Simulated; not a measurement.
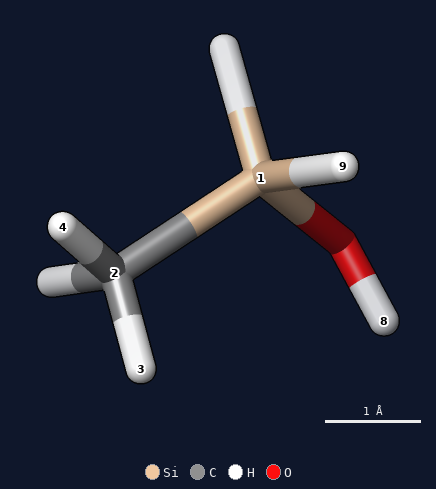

The input geometry (stick view, seen at a tilt; atoms are numbered from 1 in the order of the input). Bond lengths as drawn: C–H 1.09 Å, C–Si 1.88 Å, H–O 0.94 Å, H–Si 1.48 to 1.49 Å and O–Si 1.68 Å.

# Molecular dynamics of CH₆OSi (part 1 of 2)

System: CH₆OSi.
Method: RHF/cc-pVDZ.

It belongs to a series of runs on one base structure; here: dynamics from the start. Figures and captions count atoms from 1; the log counts them from 0 in places.

**The program's output**
```
Engine: dft, aarch64-unknown-linux-gnu
Functional definition: HF
  exchange = exact_x
  correlation = 0
810 factors; integrals over basis functions are off by at most 3.4e-4 eV
mean field evaluation 1: about -11023.3216 eV, gradient 3.6e1 eV
mean field evaluation 2: about -11023.3800 eV, gradient 3.6e1 eV
mean field evaluation 4: about -11026.1301 eV, gradient 3.0e0 eV
mean field evaluation 8: about -11026.1628 eV, gradient 9.3e-5 eV
mean field -11026.16282868 eV, -405.2040101525 hartree, gradient 1.9e-5 eV, S^2 0.000000; 0 other end points of the search recorded, 0 dependent functions left out
the calculation of the forces begins
reference -11026.16282868 eV, -405.2040101525 hartree; 17, 17 occupied and 59, 59 virtual orbitals, 810 factors
md step     0: t =     0.00 fs  T =   200.0 K  F+E_penalty+E_count = -11026.16282868 eV  E_kin = 0.180964 eV  conserved = -11025.98186468 eV  (31 SCF iters)
these checks for a lower state are left out or cut short: starts, cluster_reference, orbital_swaps, neighbouring_geometries, increment
810 factors; integrals over basis functions are off by at most 3.4e-4 eV
mean field evaluation 16: about -11026.1543 eV, gradient 1.5e-3 eV
mean field -11026.15427189 eV, -405.2036956962 hartree, gradient 1.1e-5 eV, S^2 0.000000; 0 other end points of the search recorded, 0 dependent functions left out
the calculation of the forces begins
reference -11026.15427189 eV, -405.2036956962 hartree; 17, 17 occupied and 59, 59 virtual orbitals, 810 factors
md step     1: t =     0.50 fs  T =   190.8 K  F+E_penalty+E_count = -11026.15427189 eV  E_kin = 0.172679 eV  conserved = -11025.98159333 eV  (32 SCF iters)
[... from here on the SCF iterations and repeated set-up lines of each step are left out, up to the last step ...]
md step     2: t =     1.00 fs  T =   166.7 K  F+E_penalty+E_count = -11026.13195869 eV  E_kin = 0.150837 eV  conserved = -11025.98112210 eV  (32 SCF iters)
md step     3: t =     1.50 fs  T =   135.2 K  F+E_penalty+E_count = -11026.10297905 eV  E_kin = 0.122364 eV  conserved = -11025.98061541 eV  (32 SCF iters)
md step     4: t =     2.00 fs  T =   105.0 K  F+E_penalty+E_count = -11026.07517344 eV  E_kin = 0.094974 eV  conserved = -11025.98019943 eV  (32 SCF iters)
md step     5: t =     2.50 fs  T =    83.0 K  F+E_penalty+E_count = -11026.05507891 eV  E_kin = 0.075129 eV  conserved = -11025.97995016 eV  (25 SCF iters)
md step     6: t =     3.00 fs  T =    73.8 K  F+E_penalty+E_count = -11026.04664972 eV  E_kin = 0.066751 eV  conserved = -11025.97989853 eV  (23 SCF iters)
md step     7: t =     3.50 fs  T =    78.1 K  F+E_penalty+E_count = -11026.05071290 eV  E_kin = 0.070673 eV  conserved = -11025.98004013 eV  (25 SCF iters)
md step     8: t =     4.00 fs  T =    93.6 K  F+E_penalty+E_count = -11026.06503073 eV  E_kin = 0.084689 eV  conserved = -11025.98034205 eV  (24 SCF iters)
md step     9: t =     4.50 fs  T =   115.1 K  F+E_penalty+E_count = -11026.08485894 eV  E_kin = 0.104113 eV  conserved = -11025.98074547 eV  (32 SCF iters)
md step    10: t =     5.00 fs  T =   135.7 K  F+E_penalty+E_count = -11026.10394660 eV  E_kin = 0.122784 eV  conserved = -11025.98116258 eV  (32 SCF iters)
md step    11: t =     5.50 fs  T =   148.7 K  F+E_penalty+E_count = -11026.11599421 eV  E_kin = 0.134521 eV  conserved = -11025.98147343 eV  (32 SCF iters)
md step    12: t =     6.00 fs  T =   149.2 K  F+E_penalty+E_count = -11026.11655963 eV  E_kin = 0.135017 eV  conserved = -11025.98154312 eV  (32 SCF iters)
md step    13: t =     6.50 fs  T =   136.8 K  F+E_penalty+E_count = -11026.10507830 eV  E_kin = 0.123793 eV  conserved = -11025.98128510 eV  (32 SCF iters)
md step    14: t =     7.00 fs  T =   116.3 K  F+E_penalty+E_count = -11026.08600421 eV  E_kin = 0.105243 eV  conserved = -11025.98076169 eV  (32 SCF iters)
md step    15: t =     7.50 fs  T =    96.6 K  F+E_penalty+E_count = -11026.06766083 eV  E_kin = 0.087436 eV  conserved = -11025.98022520 eV  (32 SCF iters)
md step    16: t =     8.00 fs  T =    86.6 K  F+E_penalty+E_count = -11026.05834744 eV  E_kin = 0.078354 eV  conserved = -11025.97999352 eV  (32 SCF iters)
md step    17: t =     8.50 fs  T =    90.0 K  F+E_penalty+E_count = -11026.06163410 eV  E_kin = 0.081427 eV  conserved = -11025.98020679 eV  (32 SCF iters)
md step    18: t =     9.00 fs  T =   103.5 K  F+E_penalty+E_count = -11026.07431544 eV  E_kin = 0.093608 eV  conserved = -11025.98070717 eV  (31 SCF iters)
md step    19: t =     9.50 fs  T =   118.8 K  F+E_penalty+E_count = -11026.08870257 eV  E_kin = 0.107523 eV  conserved = -11025.98117924 eV  (32 SCF iters)
md step    20: t =    10.00 fs  T =   128.1 K  F+E_penalty+E_count = -11026.09728484 eV  E_kin = 0.115892 eV  conserved = -11025.98139275 eV  (32 SCF iters)
md step    21: t =    10.50 fs  T =   127.1 K  F+E_penalty+E_count = -11026.09629697 eV  E_kin = 0.114985 eV  conserved = -11025.98131157 eV  (32 SCF iters)
md step    22: t =    11.00 fs  T =   116.5 K  F+E_penalty+E_count = -11026.08647780 eV  E_kin = 0.105440 eV  conserved = -11025.98103770 eV  (32 SCF iters)
md step    23: t =    11.50 fs  T =   100.6 K  F+E_penalty+E_count = -11026.07169055 eV  E_kin = 0.090987 eV  conserved = -11025.98070375 eV  (32 SCF iters)
md step    24: t =    12.00 fs  T =    84.6 K  F+E_penalty+E_count = -11026.05694171 eV  E_kin = 0.076534 eV  conserved = -11025.98040737 eV  (32 SCF iters)
md step    25: t =    12.50 fs  T =    73.6 K  F+E_penalty+E_count = -11026.04681835 eV  E_kin = 0.066616 eV  conserved = -11025.98020249 eV  (31 SCF iters)
md step    26: t =    13.00 fs  T =    71.2 K  F+E_penalty+E_count = -11026.04454845 eV  E_kin = 0.064430 eV  conserved = -11025.98011845 eV  (25 SCF iters)
md step    27: t =    13.50 fs  T =    78.8 K  F+E_penalty+E_count = -11026.05145412 eV  E_kin = 0.071278 eV  conserved = -11025.98017590 eV  (24 SCF iters)
md step    28: t =    14.00 fs  T =    95.3 K  F+E_penalty+E_count = -11026.06659146 eV  E_kin = 0.086207 eV  conserved = -11025.98038409 eV  (24 SCF iters)
md step    29: t =    14.50 fs  T =   117.0 K  F+E_penalty+E_count = -11026.08662839 eV  E_kin = 0.105904 eV  conserved = -11025.98072406 eV  (32 SCF iters)
md step    30: t =    15.00 fs  T =   138.2 K  F+E_penalty+E_count = -11026.10621202 eV  E_kin = 0.125081 eV  conserved = -11025.98113137 eV  (32 SCF iters)
md step    31: t =    15.50 fs  T =   152.0 K  F+E_penalty+E_count = -11026.11906145 eV  E_kin = 0.137569 eV  conserved = -11025.98149290 eV  (32 SCF iters)
md step    32: t =    16.00 fs  T =   152.7 K  F+E_penalty+E_count = -11026.11980498 eV  E_kin = 0.138142 eV  conserved = -11025.98166294 eV  (32 SCF iters)
md step    33: t =    16.50 fs  T =   137.9 K  F+E_penalty+E_count = -11026.10624855 eV  E_kin = 0.124737 eV  conserved = -11025.98151147 eV  (31 SCF iters)
md step    34: t =    17.00 fs  T =   110.8 K  F+E_penalty+E_count = -11026.08128249 eV  E_kin = 0.100274 eV  conserved = -11025.98100815 eV  (31 SCF iters)
md step    35: t =    17.50 fs  T =    80.5 K  F+E_penalty+E_count = -11026.05313887 eV  E_kin = 0.072830 eV  conserved = -11025.98030881 eV  (31 SCF iters)
md step    36: t =    18.00 fs  T =    58.7 K  F+E_penalty+E_count = -11026.03281767 eV  E_kin = 0.053074 eV  conserved = -11025.97974366 eV  (24 SCF iters)
md step    37: t =    18.50 fs  T =    54.6 K  F+E_penalty+E_count = -11026.02903742 eV  E_kin = 0.049404 eV  conserved = -11025.97963358 eV  (24 SCF iters)
md step    38: t =    19.00 fs  T =    70.1 K  F+E_penalty+E_count = -11026.04347805 eV  E_kin = 0.063432 eV  conserved = -11025.98004642 eV  (24 SCF iters)
md step    39: t =    19.50 fs  T =    98.4 K  F+E_penalty+E_count = -11026.06979387 eV  E_kin = 0.089057 eV  conserved = -11025.98073701 eV  (31 SCF iters)
md step    40: t =    20.00 fs  T =   128.1 K  F+E_penalty+E_count = -11026.09723068 eV  E_kin = 0.115889 eV  conserved = -11025.98134182 eV  (31 SCF iters)
md step    41: t =    20.50 fs  T =   148.6 K  F+E_penalty+E_count = -11026.11608424 eV  E_kin = 0.134460 eV  conserved = -11025.98162405 eV  (32 SCF iters)
md step    42: t =    21.00 fs  T =   154.6 K  F+E_penalty+E_count = -11026.12142565 eV  E_kin = 0.139863 eV  conserved = -11025.98156244 eV  (32 SCF iters)
md step    43: t =    21.50 fs  T =   146.3 K  F+E_penalty+E_count = -11026.11365406 eV  E_kin = 0.132375 eV  conserved = -11025.98127930 eV  (31 SCF iters)
md step    44: t =    22.00 fs  T =   128.0 K  F+E_penalty+E_count = -11026.09678717 eV  E_kin = 0.115861 eV  conserved = -11025.98092580 eV  (31 SCF iters)
md step    45: t =    22.50 fs  T =   105.6 K  F+E_penalty+E_count = -11026.07617208 eV  E_kin = 0.095564 eV  conserved = -11025.98060792 eV  (31 SCF iters)
md step    46: t =    23.00 fs  T =    84.5 K  F+E_penalty+E_count = -11026.05678421 eV  E_kin = 0.076413 eV  conserved = -11025.98037122 eV  (32 SCF iters)
md step    47: t =    23.50 fs  T =    68.7 K  F+E_penalty+E_count = -11026.04241307 eV  E_kin = 0.062188 eV  conserved = -11025.98022483 eV  (31 SCF iters)
md step    48: t =    24.00 fs  T =    61.1 K  F+E_penalty+E_count = -11026.03542596 eV  E_kin = 0.055253 eV  conserved = -11025.98017249 eV  (25 SCF iters)
md step    49: t =    24.50 fs  T =    62.4 K  F+E_penalty+E_count = -11026.03666103 eV  E_kin = 0.056433 eV  conserved = -11025.98022838 eV  (25 SCF iters)
md step    50: t =    25.00 fs  T =    71.6 K  F+E_penalty+E_count = -11026.04522156 eV  E_kin = 0.064814 eV  conserved = -11025.98040795 eV  (25 SCF iters)
md step    51: t =    25.50 fs  T =    85.8 K  F+E_penalty+E_count = -11026.05830192 eV  E_kin = 0.077601 eV  conserved = -11025.98070108 eV  (32 SCF iters)
md step    52: t =    26.00 fs  T =    99.9 K  F+E_penalty+E_count = -11026.07143450 eV  E_kin = 0.090391 eV  conserved = -11025.98104385 eV  (32 SCF iters)
md step    53: t =    26.50 fs  T =   108.6 K  F+E_penalty+E_count = -11026.07955807 eV  E_kin = 0.098248 eV  conserved = -11025.98131036 eV  (31 SCF iters)
md step    54: t =    27.00 fs  T =   107.9 K  F+E_penalty+E_count = -11026.07897243 eV  E_kin = 0.097621 eV  conserved = -11025.98135099 eV  (32 SCF iters)
md step    55: t =    27.50 fs  T =    97.8 K  F+E_penalty+E_count = -11026.06954106 eV  E_kin = 0.088455 eV  conserved = -11025.98108560 eV  (32 SCF iters)
md step    56: t =    28.00 fs  T =    83.0 K  F+E_penalty+E_count = -11026.05573488 eV  E_kin = 0.075129 eV  conserved = -11025.98060546 eV  (32 SCF iters)
md step    57: t =    28.50 fs  T =    71.7 K  F+E_penalty+E_count = -11026.04509133 eV  E_kin = 0.064915 eV  conserved = -11025.98017653 eV  (32 SCF iters)
md step    58: t =    29.00 fs  T =    70.8 K  F+E_penalty+E_count = -11026.04417648 eV  E_kin = 0.064099 eV  conserved = -11025.98007764 eV  (24 SCF iters)
md step    59: t =    29.50 fs  T =    81.9 K  F+E_penalty+E_count = -11026.05447314 eV  E_kin = 0.074092 eV  conserved = -11025.98038070 eV  (32 SCF iters)
md step    60: t =    30.00 fs  T =    99.9 K  F+E_penalty+E_count = -11026.07131661 eV  E_kin = 0.090421 eV  conserved = -11025.98089586 eV  (32 SCF iters)
md step    61: t =    30.50 fs  T =   116.4 K  F+E_penalty+E_count = -11026.08667376 eV  E_kin = 0.105342 eV  conserved = -11025.98133185 eV  (32 SCF iters)
md step    62: t =    31.00 fs  T =   123.8 K  F+E_penalty+E_count = -11026.09350818 eV  E_kin = 0.112012 eV  conserved = -11025.98149627 eV  (32 SCF iters)
md step    63: t =    31.50 fs  T =   118.8 K  F+E_penalty+E_count = -11026.08881867 eV  E_kin = 0.107452 eV  conserved = -11025.98136651 eV  (32 SCF iters)
md step    64: t =    32.00 fs  T =   102.9 K  F+E_penalty+E_count = -11026.07417467 eV  E_kin = 0.093136 eV  conserved = -11025.98103822 eV  (33 SCF iters)
md step    65: t =    32.50 fs  T =    81.5 K  F+E_penalty+E_count = -11026.05438058 eV  E_kin = 0.073738 eV  conserved = -11025.98064274 eV  (32 SCF iters)
md step    66: t =    33.00 fs  T =    61.0 K  F+E_penalty+E_count = -11026.03546815 eV  E_kin = 0.055174 eV  conserved = -11025.98029388 eV  (32 SCF iters)
md step    67: t =    33.50 fs  T =    47.3 K  F+E_penalty+E_count = -11026.02287204 eV  E_kin = 0.042803 eV  conserved = -11025.98006864 eV  (31 SCF iters)
md step    68: t =    34.00 fs  T =    44.4 K  F+E_penalty+E_count = -11026.02014375 eV  E_kin = 0.040136 eV  conserved = -11025.98000770 eV  (24 SCF iters)
md step    69: t =    34.50 fs  T =    53.2 K  F+E_penalty+E_count = -11026.02824876 eV  E_kin = 0.048128 eV  conserved = -11025.98012059 eV  (24 SCF iters)
md step    70: t =    35.00 fs  T =    71.8 K  F+E_penalty+E_count = -11026.04539247 eV  E_kin = 0.065004 eV  conserved = -11025.98038895 eV  (24 SCF iters)
md step    71: t =    35.50 fs  T =    95.7 K  F+E_penalty+E_count = -11026.06733175 eV  E_kin = 0.086565 eV  conserved = -11025.98076695 eV  (32 SCF iters)
md step    72: t =    36.00 fs  T =   118.2 K  F+E_penalty+E_count = -11026.08816560 eV  E_kin = 0.106988 eV  conserved = -11025.98117739 eV  (31 SCF iters)
md step    73: t =    36.50 fs  T =   132.7 K  F+E_penalty+E_count = -11026.10162295 eV  E_kin = 0.120111 eV  conserved = -11025.98151243 eV  (32 SCF iters)
md step    74: t =    37.00 fs  T =   133.9 K  F+E_penalty+E_count = -11026.10280324 eV  E_kin = 0.121157 eV  conserved = -11025.98164599 eV  (31 SCF iters)
md step    75: t =    37.50 fs  T =   120.1 K  F+E_penalty+E_count = -11026.09011609 eV  E_kin = 0.108640 eV  conserved = -11025.98147606 eV  (32 SCF iters)
md step    76: t =    38.00 fs  T =    94.7 K  F+E_penalty+E_count = -11026.06672902 eV  E_kin = 0.085728 eV  conserved = -11025.98100100 eV  (31 SCF iters)
md step    77: t =    38.50 fs  T =    66.3 K  F+E_penalty+E_count = -11026.04039264 eV  E_kin = 0.060006 eV  conserved = -11025.98038653 eV  (32 SCF iters)
md step    78: t =    39.00 fs  T =    45.1 K  F+E_penalty+E_count = -11026.02077101 eV  E_kin = 0.040844 eV  conserved = -11025.97992681 eV  (25 SCF iters)
md step    79: t =    39.50 fs  T =    38.8 K  F+E_penalty+E_count = -11026.01498410 eV  E_kin = 0.035119 eV  conserved = -11025.97986495 eV  (26 SCF iters)
md step    80: t =    40.00 fs  T =    48.4 K  F+E_penalty+E_count = -11026.02402282 eV  E_kin = 0.043818 eV  conserved = -11025.98020531 eV  (25 SCF iters)
md step    81: t =    40.50 fs  T =    68.5 K  F+E_penalty+E_count = -11026.04267604 eV  E_kin = 0.061957 eV  conserved = -11025.98071942 eV  (32 SCF iters)
md step    82: t =    41.00 fs  T =    90.3 K  F+E_penalty+E_count = -11026.06288566 eV  E_kin = 0.081748 eV  conserved = -11025.98113750 eV  (32 SCF iters)
md step    83: t =    41.50 fs  T =   106.6 K  F+E_penalty+E_count = -11026.07781990 eV  E_kin = 0.096498 eV  conserved = -11025.98132170 eV  (32 SCF iters)
md step    84: t =    42.00 fs  T =   113.6 K  F+E_penalty+E_count = -11026.08411253 eV  E_kin = 0.102825 eV  conserved = -11025.98128794 eV  (32 SCF iters)
md step    85: t =    42.50 fs  T =   111.3 K  F+E_penalty+E_count = -11026.08181706 eV  E_kin = 0.100693 eV  conserved = -11025.98112374 eV  (32 SCF iters)
md step    86: t =    43.00 fs  T =   102.0 K  F+E_penalty+E_count = -11026.07318265 eV  E_kin = 0.092274 eV  conserved = -11025.98090891 eV  (32 SCF iters)
md step    87: t =    43.50 fs  T =    89.2 K  F+E_penalty+E_count = -11026.06142710 eV  E_kin = 0.080738 eV  conserved = -11025.98068919 eV  (33 SCF iters)
md step    88: t =    44.00 fs  T =    76.8 K  F+E_penalty+E_count = -11026.04996359 eV  E_kin = 0.069474 eV  conserved = -11025.98048940 eV  (32 SCF iters)
md step    89: t =    44.50 fs  T =    68.1 K  F+E_penalty+E_count = -11026.04192535 eV  E_kin = 0.061586 eV  conserved = -11025.98033903 eV  (32 SCF iters)
md step    90: t =    45.00 fs  T =    65.6 K  F+E_penalty+E_count = -11026.03964705 eV  E_kin = 0.059365 eV  conserved = -11025.98028176 eV  (25 SCF iters)
md step    91: t =    45.50 fs  T =    70.3 K  F+E_penalty+E_count = -11026.04397133 eV  E_kin = 0.063610 eV  conserved = -11025.98036176 eV  (25 SCF iters)
md step    92: t =    46.00 fs  T =    80.7 K  F+E_penalty+E_count = -11026.05360707 eV  E_kin = 0.073017 eV  conserved = -11025.98059017 eV  (32 SCF iters)
md step    93: t =    46.50 fs  T =    93.0 K  F+E_penalty+E_count = -11026.06503399 eV  E_kin = 0.084120 eV  conserved = -11025.98091406 eV  (32 SCF iters)
md step    94: t =    47.00 fs  T =   101.9 K  F+E_penalty+E_count = -11026.07340035 eV  E_kin = 0.092190 eV  conserved = -11025.98121032 eV  (31 SCF iters)
md step    95: t =    47.50 fs  T =   102.9 K  F+E_penalty+E_count = -11026.07445821 eV  E_kin = 0.093136 eV  conserved = -11025.98132215 eV  (32 SCF iters)
md step    96: t =    48.00 fs  T =    94.8 K  F+E_penalty+E_count = -11026.06692972 eV  E_kin = 0.085790 eV  conserved = -11025.98113990 eV  (32 SCF iters)
md step    97: t =    48.50 fs  T =    81.1 K  F+E_penalty+E_count = -11026.05404404 eV  E_kin = 0.073344 eV  conserved = -11025.98070002 eV  (31 SCF iters)
md step    98: t =    49.00 fs  T =    69.2 K  F+E_penalty+E_count = -11026.04281329 eV  E_kin = 0.062591 eV  conserved = -11025.98022277 eV  (25 SCF iters)
md step    99: t =    49.50 fs  T =    67.0 K  F+E_penalty+E_count = -11026.04061597 eV  E_kin = 0.060611 eV  conserved = -11025.98000533 eV  (24 SCF iters)
these checks for a lower state are left out or cut short: starts, cluster_reference, orbital_swaps, neighbouring_geometries, increment
810 factors; integrals over basis functions are off by at most 3.6e-4 eV
mean field evaluation 736: about -11026.0508 eV, gradient 1.1e-5 eV
mean field -11026.05076501 eV, -405.1998918883 hartree, gradient 1.1e-5 eV, S^2 0.000000; 0 other end points of the search recorded, 0 dependent functions left out
the calculation of the forces begins
reference -11026.05076501 eV, -405.1998918883 hartree; 17, 17 occupied and 59, 59 virtual orbitals, 810 factors
810 factors; integrals over basis functions are off by at most 3.6e-4 eV
mean field -11026.05076501 eV, -405.1998918883 hartree, gradient 1.1e-5 eV, S^2 0.000000; 1 other end points of the search recorded, 0 dependent functions left out
the calculation of the forces begins
reference -11026.05076501 eV, -405.1998918883 hartree; 17, 17 occupied and 59, 59 virtual orbitals, 810 factors
md step   100: t =    50.00 fs  T =    78.0 K  F+E_penalty+E_count = -11026.05076501 eV  E_kin = 0.070559 eV  conserved = -11025.98020584 eV  (33 SCF iters)
```

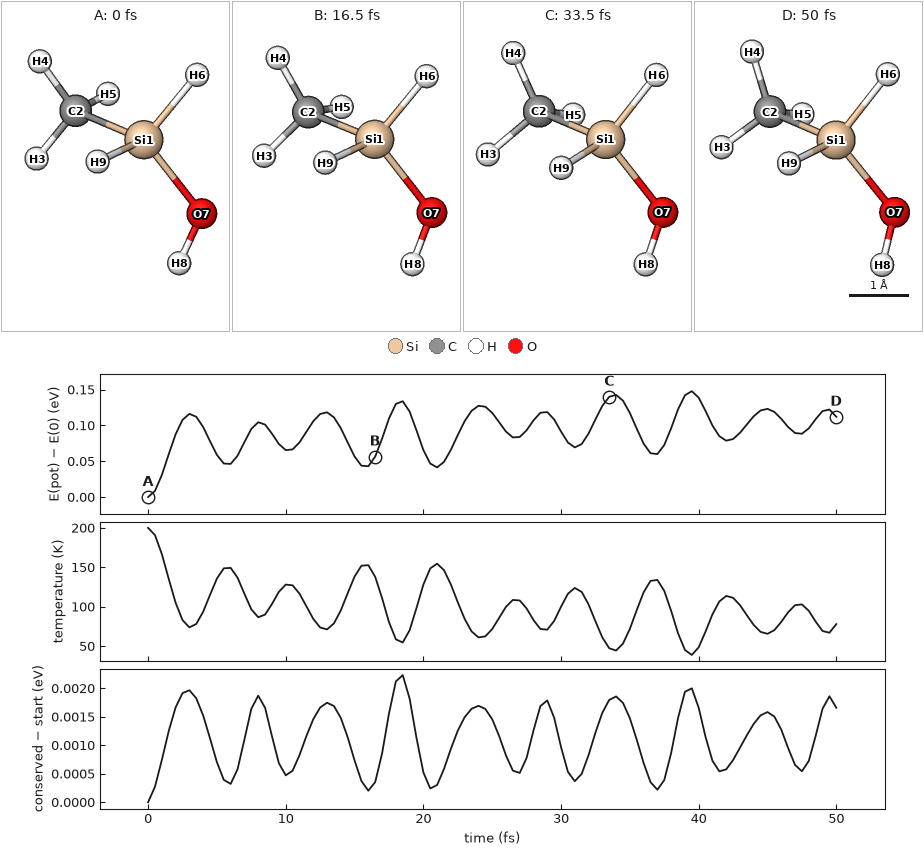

Frames of the molecular dynamics (ball-and-stick, seen at a tilt) above the curves, on which the letters mark them. The trajectory kept here has 101 frames over 50 fs. The temperature starts at 200 K, ranges from 39 to 200 K and averages 87 K over the second half. The potential energy ends 0.112 eV above its first value. The conserved quantity stays within 0.0022 eV. After an unweighted best fit of the last frame on the first, the root-mean-square displacement is 0.21 Å.

Time and hardware: the run behind this (9 atoms in its input) took 1.8 min of wall time on one thread of Arm Neoverse V1, with a peak memory of 0.12 GiB. Command: `dft run input.yaml --threads 1 --pin off --max-ram 2048MiB --backend cpu --events-out ev --progress --plain --runs-dir out`. The host was shared with other jobs. The program was a development build.
